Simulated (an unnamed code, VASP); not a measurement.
**ZnSe in two plane-wave programs**

One calculation is typed for both programs; each brings its own data sets and cutoff. How far apart do they land? The cell is taken from a series of runs on this material, whose earlier steps may have relaxed or scaled it; both programs get it as it stands.

Program: the unnamed code. Level of theory: plane waves, with VASP 6.6.1 beside it; zone-centre phonons at PBEsol. Results are calculated unless marked as measured.

## 1. The starting structure

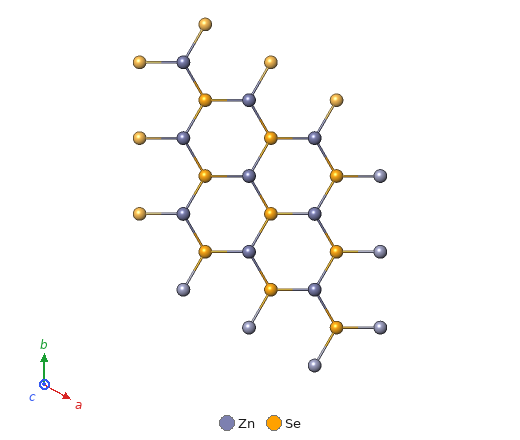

The starting structure, seen from above (zinc blue, selenium orange). 3×3×1 cells are drawn. Some periodic images of atoms are drawn too.

The cell holds 2 atoms: 1 Zn and 1 Se. Its edges and angles: a = 3.910 Å, b = 3.910 Å, c = 24.200 Å, α = 90.0°, β = 90.0°, γ = 120.0°. Vacuum lies along c.

## 2. VASP: zone-centre phonons, PBEsol

Second derivatives magnify differences that forces hide, and they need a tight electronic threshold.

Lines of VASP's logs that name or quote its potential files are left out.

Contents of INCAR:

```
SYSTEM = ZnSe
PREC = Accurate
ENCUT = 500
EDIFF = 1E-08
NELM = 120
ISMEAR = 0
SIGMA = 0.01
LREAL = .FALSE.
ALGO = Normal
GGA = PS
NBANDS = 15
LORBIT = 11
LWAVE = .FALSE.
LCHARG = .FALSE.
ISIF = 2
IBRION = 8
LASPH = .TRUE.
GGA_COMPAT = .FALSE.
EFERMI = MIDGAP
NELMDL = -8
KPAR = 2
```

Contents of POSCAR:

```
ZnSe
1.0
    3.9104682492      0.0000000000      0.0000000000
   -1.9552341246      3.3865648445      0.0000000000
    0.0000000000      0.0000000000     24.2000000000
Zn Se
1 1
Direct
    0.3333333333      0.6666666667      0.4221251920
    0.6666666666      0.3333333334      0.4043210890
```

Contents of KPOINTS:

```
Automatic mesh
0
Gamma
9 9 1
0 0 0
```

PAW data sets: Zn and Se (PBE family, release 64).

Command:

```console
mpirun -np 2 vasp_std
```

Numbers of over 12 decimals in the logs are rounded to 6 here.

The program printed:

```text
[banner, memory and clock lines left out]
running    2 mpi-ranks, on    1 nodes
 distrk:  each k-point on    1 cores,    2 groups
 distr:  one band on    1 cores,    1 groups

 POSCAR found type information on POSCAR ZnSe
 POSCAR found :  2 types and       2 ions
|                                                                             |
|               ----> ADVICE to this user running VASP <----                  |
|                                                                             |
|     You enforced a specific xc type in the INCAR file but a different       |
|     [... a line on the potential file left out ...]
|     I HOPE YOU KNOW WHAT YOU ARE DOING!                                     |
|                                                                             |

 LDA part: xc-table for (Slater+PW92), standard interpolation
 POSCAR, INCAR and KPOINTS ok, starting setup
 FFT: planning ... GRIDC
 FFT: planning ... GRID_SOFT
 FFT: planning ... GRID
 WAVECAR not read
 entering main loop
       N       E                     dE             d eps       ncg     rms          rms(c)
DAV:   1     0.955910762178E+02    0.95591E+02   -0.59236E+03   360   0.807E+02
DAV:   2     0.520182493630E+01   -0.90389E+02   -0.85627E+02   445   0.184E+02
DAV:   3    -0.624318204731E+01   -0.11445E+02   -0.11376E+02   424   0.619E+01
DAV:   4    -0.655591615944E+01   -0.31273E+00   -0.31236E+00   451   0.116E+01
DAV:   5    -0.656096732806E+01   -0.50512E-02   -0.50507E-02   458   0.132E+00
DAV:   6    -0.656106877677E+01   -0.10145E-03   -0.10145E-03   472   0.205E-01
DAV:   7    -0.656107133909E+01   -0.25623E-05   -0.25623E-05   451   0.323E-02
DAV:   8    -0.656107141321E+01   -0.74114E-07   -0.74167E-07   472   0.582E-03    0.556E+00
DAV:   9    -0.612025005692E+01    0.44082E+00   -0.11569E+00   531   0.311E+01    0.412E+00
DAV:  10    -0.609278241746E+01    0.27468E-01   -0.49421E-01   486   0.521E+00    0.136E+00
DAV:  11    -0.609012987934E+01    0.26525E-02   -0.10752E-02   472   0.898E-01    0.319E-01
DAV:  12    -0.608937135962E+01    0.75852E-03   -0.46634E-03   465   0.703E-01    0.907E-02
DAV:  13    -0.608941512498E+01   -0.43765E-04   -0.44504E-04   451   0.328E-01    0.485E-02
DAV:  14    -0.608940165720E+01    0.13468E-04   -0.22309E-04   451   0.162E-01    0.186E-02
[...]
DAV:  23    -0.608982846321E+01   -0.40304E-05   -0.14868E-07   423   0.117E-03    0.198E-04
DAV:  24    -0.608982938500E+01   -0.92179E-06   -0.11048E-08   402   0.737E-04    0.159E-04
DAV:  25    -0.608983021419E+01   -0.82919E-06   -0.31735E-08   360   0.619E-04    0.119E-04
DAV:  26    -0.608983029905E+01   -0.84860E-07   -0.56244E-10   369   0.429E-04    0.976E-05
DAV:  27    -0.608983041272E+01   -0.11367E-06   -0.15378E-09   335   0.202E-04    0.373E-05
DAV:  28    -0.608983043106E+01   -0.18334E-07    0.63324E-10   334   0.761E-05    0.224E-05
DAV:  29    -0.608983044406E+01   -0.13009E-07    0.67651E-10   313   0.959E-05    0.152E-05
DAV:  30    -0.608983044551E+01   -0.14495E-08    0.85710E-10   341   0.441E-05
   1 F= -.60898304E+01 E0= -.60898304E+01  d E =0.000000E+00
 Linear response reoptimize wavefunctions to high precision
DAV:   1    -0.608983044656E+01   -0.10423E-08    0.88072E-10   313   0.313E-05
DAV:   2    -0.608983044651E+01    0.42746E-10    0.88587E-10   362   0.603E-06
 Linear response DOF=           4
 Linear response progress:
  Degree of freedom:   1/  4
       N       E                     dE             d eps       ncg     rms          rms(c)
RMM:   1    -0.211531925727E+00   -0.21153E+00   -0.34027E-03  1790   0.203E+00
RMM:   2    -0.210242752622E+00    0.12892E-02   -0.29838E-03  1862   0.438E-01    0.118E-01
RMM:   3    -0.210071829592E+00    0.17092E-03   -0.13350E-04  2031   0.740E-02    0.718E-02
RMM:   4    -0.209844515494E+00    0.22731E-03   -0.29077E-05  2286   0.378E-02    0.290E-03
RMM:   5    -0.209856302170E+00   -0.11787E-04   -0.13577E-06  2341   0.714E-03    0.175E-03
RMM:   6    -0.209867879718E+00   -0.11578E-04   -0.41750E-07  2482   0.327E-03    0.327E-04
RMM:   7    -0.209867046763E+00    0.83296E-06   -0.68683E-08  2486   0.700E-04    0.164E-04
RMM:   8    -0.209865510202E+00    0.15366E-05   -0.22959E-08  2376   0.489E-04    0.283E-05
RMM:   9    -0.209865556236E+00   -0.46034E-07   -0.61889E-09  2512   0.110E-04    0.134E-05
RMM:  10    -0.209865667377E+00   -0.11114E-06   -0.37778E-09  2388   0.513E-05    0.228E-06
RMM:  11    -0.209865658226E+00    0.91505E-08   -0.12916E-09  2379   0.230E-05    0.161E-06
 first order change of Fermi-energy  -0.92480E+00
 force on displaced ion       1 direction 1 : -11.322   0.001  -0.000
 Linear response progress:
  Degree of freedom:   2/  4
       N       E                     dE             d eps       ncg     rms          rms(c)
RMM:   1    -0.218898696338E+00   -0.21890E+00    0.12161E-02   504   0.226E+00
RMM:   2    -0.218770737481E+00    0.12796E-03   -0.16347E-03   553   0.280E-01    0.738E-02
RMM:   3    -0.218498388072E+00    0.27235E-03   -0.86065E-05   592   0.851E-02    0.490E-02
RMM:   4    -0.218214976696E+00    0.28341E-03   -0.59956E-05   672   0.568E-02    0.674E-03
RMM:   5    -0.218205528570E+00    0.94481E-05   -0.37795E-06   650   0.147E-02    0.371E-03
RMM:   6    -0.218223375789E+00   -0.17847E-04   -0.13125E-06   678   0.626E-03    0.112E-03
RMM:   7    -0.218222581637E+00    0.79415E-06   -0.80281E-08   656   0.188E-03    0.898E-04
RMM:   8    -0.218225927160E+00   -0.33455E-05   -0.50340E-07   673   0.291E-03    0.429E-04
RMM:   9    -0.218227984762E+00   -0.20576E-05   -0.66223E-08   687   0.916E-04    0.365E-04
RMM:  10    -0.218232870121E+00   -0.48854E-05   -0.25327E-07   669   0.126E-03    0.143E-04
RMM:  11    -0.218233748972E+00   -0.87885E-06   -0.33755E-08   730   0.462E-04    0.949E-05
RMM:  12    -0.218234098958E+00   -0.34999E-06   -0.51141E-08   675   0.489E-04    0.482E-05
RMM:  13    -0.218233671690E+00    0.42727E-06   -0.97434E-09   732   0.201E-04    0.237E-05
RMM:  14    -0.218233495053E+00    0.17664E-06   -0.43348E-09   728   0.128E-04    0.160E-05
RMM:  15    -0.218233615047E+00   -0.11999E-06   -0.88425E-10   732   0.609E-05    0.855E-06
RMM:  16    -0.218233664240E+00   -0.49193E-07   -0.69937E-10   732   0.496E-05    0.484E-06
RMM:  17    -0.218233662064E+00    0.21759E-08   -0.34877E-10   737   0.354E-05    0.347E-06
 first order change of Fermi-energy   0.87057E+00
 force on displaced ion       1 direction 3 :   0.000  -0.000  -1.357
 Linear response progress:
  Degree of freedom:   3/  4
       N       E                     dE             d eps       ncg     rms          rms(c)
RMM:   1    -0.822534731558E-01   -0.82253E-01    0.12809E-01  3066   0.188E+00
RMM:   2    -0.815198279977E-01    0.73365E-03   -0.49055E-03  2035   0.606E-01    0.153E-01
RMM:   3    -0.818088819834E-01   -0.28905E-03   -0.46088E-04  2024   0.151E-01    0.828E-02
RMM:   4    -0.821914123354E-01   -0.38253E-03   -0.11022E-04  2278   0.603E-02    0.107E-02
RMM:   5    -0.822035047580E-01   -0.12092E-04   -0.57202E-06  2329   0.157E-02    0.547E-03
RMM:   6    -0.821919765413E-01    0.11528E-04   -0.93417E-08  2315   0.487E-03    0.190E-03
RMM:   7    -0.821946045891E-01   -0.26280E-05   -0.36077E-07  2233   0.152E-03    0.560E-04
RMM:   8    -0.821988044719E-01   -0.41999E-05    0.37171E-08  2310   0.741E-04    0.849E-05
RMM:   9    -0.821991044642E-01   -0.29999E-06   -0.45511E-08  2405   0.251E-04    0.311E-05
RMM:  10    -0.821992623770E-01   -0.15791E-06    0.24596E-08  2380   0.901E-05    0.113E-05
RMM:  11    -0.821993927969E-01   -0.13042E-06   -0.16937E-08  2265   0.429E-05    0.103E-05
RMM:  12    -0.821993735255E-01    0.19271E-07    0.65199E-09  2358   0.219E-05    0.120E-06
RMM:  13    -0.821993784885E-01   -0.49630E-08   -0.53019E-09  2181   0.125E-05    0.644E-07
 first order change of Fermi-energy   0.92477E+00
 force on displaced ion       2 direction 1 : -11.423   0.001   0.000
 Linear response progress:
  Degree of freedom:   4/  4
       N       E                     dE             d eps       ncg     rms          rms(c)
RMM:   1    -0.113353549040E+00   -0.11335E+00    0.92093E-02   854   0.146E+00
RMM:   2    -0.113038435281E+00    0.31511E-03   -0.16692E-03   587   0.325E-01    0.712E-02
RMM:   3    -0.113093866564E+00   -0.55431E-04   -0.17558E-04   652   0.974E-02    0.445E-02
RMM:   4    -0.113172305399E+00   -0.78439E-04   -0.77670E-05   707   0.468E-02    0.136E-02
RMM:   5    -0.113158936099E+00    0.13369E-04   -0.36370E-06   622   0.150E-02    0.617E-03
RMM:   6    -0.113147332383E+00    0.11604E-04   -0.91718E-07   661   0.772E-03    0.150E-03
RMM:   7    -0.113144575151E+00    0.27572E-05   -0.17454E-07   687   0.217E-03    0.562E-04
RMM:   8    -0.113143110146E+00    0.14650E-05   -0.78243E-08   682   0.105E-03    0.412E-04
RMM:   9    -0.113138085198E+00    0.50249E-05   -0.19939E-07   697   0.134E-03    0.236E-04
RMM:  10    -0.113137376086E+00    0.70911E-06   -0.37721E-08   657   0.654E-04    0.158E-04
RMM:  11    -0.113137150986E+00    0.22510E-06   -0.35436E-08   665   0.500E-04    0.701E-05
RMM:  12    -0.113137571800E+00   -0.42081E-06   -0.24685E-08   739   0.318E-04    0.557E-05
RMM:  13    -0.113137624573E+00   -0.52772E-07   -0.57082E-09   668   0.148E-04    0.240E-05
RMM:  14    -0.113137498721E+00    0.12585E-06   -0.33619E-09   735   0.114E-04    0.174E-05
RMM:  15    -0.113137629872E+00   -0.13115E-06   -0.73378E-10   727   0.632E-05    0.108E-05
RMM:  16    -0.113137632320E+00   -0.24476E-08   -0.35912E-10   743   0.344E-05    0.612E-06
 first order change of Fermi-energy  -0.86972E+00
 force on displaced ion       2 direction 3 :   0.000  -0.000  -1.308
 Linear response finished
```

Parts of OUTCAR (step 2):

```text
ion  position               nearest neighbor table
   1  0.333  0.667  0.422-   2 2.30   2 2.30   2 2.30
   2  0.667  0.333  0.404-   1 2.30   1 2.30   1 2.30

  LATTYP: Found a hexagonal cell.
 ALAT       =     3.9104682492
 C/A-ratio  =     6.1885171948

 Subroutine GETGRP returns: Found  6 space group operations
 (whereof  6 operations were pure point group operations)

The static configuration has the point symmetry C_3v.

 Found     12 irreducible k-points:

   k-points           NKPTS =     12   k-points in BZ     NKDIM =     12   number of bands    NBANDS=     15

   dimension x,y,z NGX =    30 NGY =   30 NGZ =  180
   dimension x,y,z NGXF=    60 NGYF=   60 NGZF=  360

   ENCUT  =  500.0 eV  36.75 Ry    6.06 a.u.   7.13  7.13 44.12*2*pi/ulx,y,z

   NELECT =      18.0000    total number of electrons

 k-points in reciprocal lattice and weights: Automatic mesh
   0.00000000  0.00000000  0.00000000       0.012
   0.11111111 -0.00000000  0.00000000       0.074
   0.22222222  0.00000000  0.00000000       0.074
   0.33333333 -0.00000000  0.00000000       0.074
   0.44444444  0.00000000  0.00000000       0.074
   0.11111111  0.11111111  0.00000000       0.074
   0.22222222  0.11111111  0.00000000       0.148
   0.33333333  0.11111111  0.00000000       0.148
   0.44444444  0.11111111  0.00000000       0.074
   0.22222222  0.22222222  0.00000000       0.074
   0.33333333  0.22222222  0.00000000       0.148
   0.33333333  0.33333333  0.00000000       0.025

 average (electrostatic) potential at core
       1 -43.0224       2 -61.6268

  Total        1.7824669      1.7824669      0.0043125      0.0000000      0.0000000      0.0000000
  in kB        8.9110429      8.9110429      0.0215593      0.0000000      0.0000000      0.0000000
  external PRESSURE =       5.9478817 kB  Pullay stress =       0.0000000 kB

  energy-cutoff  :      500.00
  volume of cell :      320.48
      direct lattice vectors                 reciprocal lattice vectors
     3.910468249  0.000000000  0.000000000     0.255723851  0.147642234  0.000000000
    -1.955234125  3.386564845  0.000000000     0.000000000  0.295284468  0.000000000
     0.000000000  0.000000000 24.200000000     0.000000000  0.000000000  0.041322314

 POSITION                                       TOTAL-FORCE (eV/Angst)
 -----------------------------------------------------------------------------------
     -0.00000      2.25771     10.21543        -0.000000      0.000000      0.025176
      1.95523      1.12885      9.78457         0.000000     -0.000000     -0.025176
 -----------------------------------------------------------------------------------
    total drift:                                0.000001     -0.000001      0.000127

 Eigenvectors and eigenvalues of the dynamical matrix
 ----------------------------------------------------

   1 f  =    8.813347 THz    55.375890 2PiTHz  293.981600 cm-1    36.449057 meV
             X         Y         Z           dx          dy          dz
     -0.000000  2.257710 10.215430    -0.000000    0.738115    0.000000
      1.955234  1.128855  9.784570    -0.000000   -0.674675    0.000000

   2 f  =    8.813347 THz    55.375890 2PiTHz  293.981600 cm-1    36.449057 meV
             X         Y         Z           dx          dy          dz
     -0.000000  2.257710 10.215430     0.738115   -0.000000   -0.000000
      1.955234  1.128855  9.784570    -0.674675   -0.000000    0.000000

   3 f  =    3.019843 THz    18.974236 2PiTHz  100.731132 cm-1    12.489063 meV
             X         Y         Z           dx          dy          dz
     -0.000000  2.257710 10.215430     0.000000   -0.000000    0.745741
      1.955234  1.128855  9.784570     0.000000    0.000000   -0.666236

   4 f/i=    0.019389 THz     0.121822 2PiTHz    0.646736 cm-1     0.080185 meV
             X         Y         Z           dx          dy          dz
     -0.000000  2.257710 10.215430     0.674675    0.000000    0.000000
      1.955234  1.128855  9.784570     0.738115    0.000000    0.000000

   5 f/i=    0.019389 THz     0.121822 2PiTHz    0.646736 cm-1     0.080185 meV
             X         Y         Z           dx          dy          dz
     -0.000000  2.257710 10.215430     0.000000   -0.674675   -0.000000
      1.955234  1.128855  9.784570     0.000000   -0.738115    0.000000

   6 f/i=    0.027708 THz     0.174092 2PiTHz    0.924227 cm-1     0.114589 meV
             X         Y         Z           dx          dy          dz
     -0.000000  2.257710 10.215430     0.000000    0.000000   -0.666236
      1.955234  1.128855  9.784570     0.000000    0.000000   -0.745741

 ELASTIC MODULI CONTR FROM IONIC RELAXATION (kBar)
 Direction    XX          YY          ZZ          XY          YZ          ZX
 --------------------------------------------------------------------------------
 XX        -132.0058    -14.2050     -9.5048      0.0000    -23.5978     -0.0000
 YY         -14.2050   -132.0058     -9.5048     -0.0000     23.5978      0.0000
 ZZ          -9.5048     -9.5048     -1.2358      0.0000      0.0000      0.0000
 XY           0.0000     -0.0000      0.0000    -58.9004      0.0000    -26.2060
 YZ         -23.5978     23.5978      0.0000      0.0000     -9.4542      0.0000
 ZX          -0.0000      0.0000      0.0000    -26.2060      0.0000    -11.6596
 --------------------------------------------------------------------------------
```

(Part 1 of 2 ends here.)

[Lines on the potential files, build, host, timing and source positions are cut from VASP's logs without a mark.]

[Logs are printed without paths, hosts, clocks, repeated set-up lines and the standing remarks that a program may print on its own settings, such as how far it seeks lower states.]

[Hosts, paths, dates, database ids (printed as entryN), source tags and the programs' standing remarks are cut or masked in the printed files.]
